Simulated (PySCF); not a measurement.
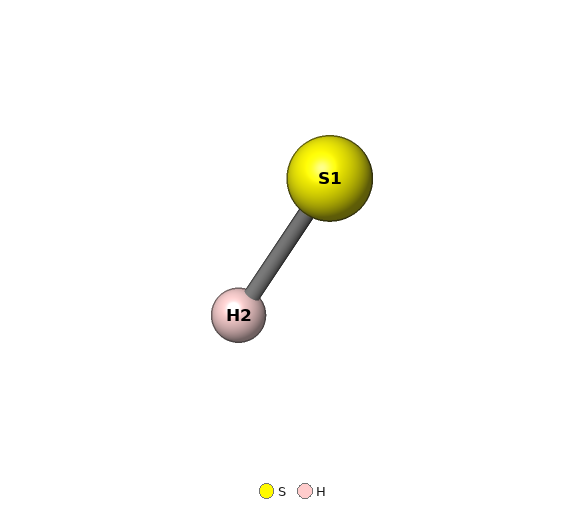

Charge 0, doublet. The computed structure is the end point of a PBE0-D3(BJ)/def2-SVP optimisation. No frequency run is at hand to confirm it as a minimum. Method: UKS CAM-B3LYP, IGLO-III on S, pcH-1 on H, non-relativistic (PySCF 2.14.0).

Give the isotropic hyperfine couplings (Fermi-contact term alone) of S1, H2.

```
atom  isotope  a_iso (MHz)
  S1      33S          9.8
  H2       1H        −38.1
```

The run warned: orbitally degenerate or nearly so: second-order g, spin-orbit hyperfine and D do not apply.

Run time: the PySCF run behind this (2 atoms in its input) took 2.1 s of wall time on one thread (processor not recorded).
